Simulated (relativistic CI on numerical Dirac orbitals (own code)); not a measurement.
Run report: Ru⁵⁺, relativistic CI calculation

Ru⁵⁺. Computed at this level: Dirac-Coulomb-Breit CI, KLI orbitals optimised for each configuration, model QED (radiative potential, 1s self-energy scaled to tabulated hydrogen-like ionisation energies), valence Slater integrals scaled by 0.8, multiplet model of core-to-valence dipole absorption in a parametric crystal field (relativistic CI on numerical Dirac orbitals, in-house).

Input:
```
atom Ru  Z=44  charge=5  electrons=39
nucleus A=102  rms_radius_fm=4.4809
hamiltonian dirac-coulomb  breit=on  qed=on  c_scale=1
orbitals kli  potential=per-configuration
slater_scale 0.8
correlation none
mixing on
configurations
  [Kr] 4d3
  [He] 2s2 2p5 3s2 3p6 3d10 4s2 4p6 4d4
end
absorption L2,3 T=300 lorentz=2.4 gauss=0.5
crystal_field Oh 10Dq=24150
```

Hardware: 1 CPU thread, shared host.

The program writes its results to a structured record and prints no log; tables and figures of this report are taken from that record.

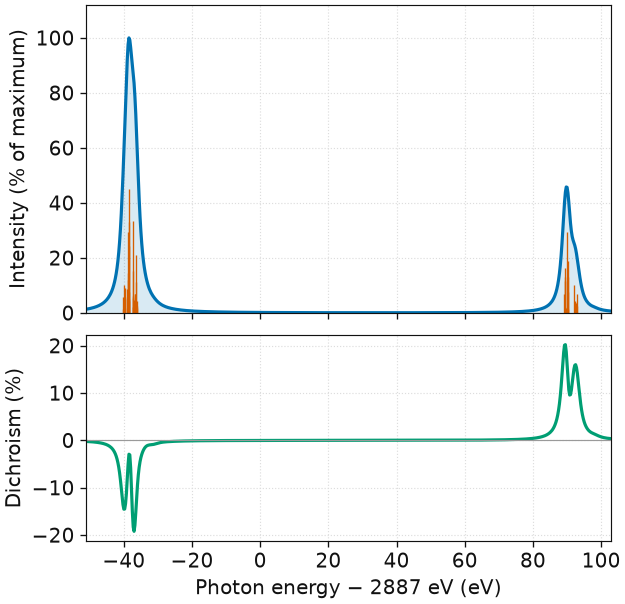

*L₂,₃ X-ray absorption of Ru⁵⁺, [Kr] 4d³, in a field of Oh symmetry with 10Dq = 24,150 cm⁻¹. Sticks are the strongest transitions, on a scale of their own. Multiplet model: relativistic Dirac–Coulomb–Breit theory, one configuration a step, Slater integrals scaled by 0.8, 300 K, Voigt broadening (Lorentzian 2.4 eV, Gaussian 0.5 eV full widths), computed with a radial Dirac CI code. Dichroism is for the ground state at zero temperature, magnetised by an exchange field of 10 meV on Sz.*

The main maxima lie at 2848.6 eV (100) and 2976.9 eV (46), heights in % of the largest; the centroid is at 2887.2 eV. The lower edge holds 0.70 of the intensity (branching ratio, edges parted at 2918 eV), and the core spin-orbit splitting of the orbitals is 133 eV. The ground state has S = 1.50. The circular dichroism (Δm = −1 less Δm = +1) is largest at 2976.5 eV, 20 % of the isotropic maximum; its integrals over the lower and upper edge are −0.037 and 0.049 of the sum over the three polarisations. The magnetised ground state has ⟨Lz⟩ = 0.24 and ⟨Sz⟩ = −1.49.

Results in brief:

| quantity | value |
| --- | --- |
| outcome | converged |
| CPU time | 1.3 s |

Remarks:

Limits: free-ion energies, so absolute edge positions are off by a few eV from solids.
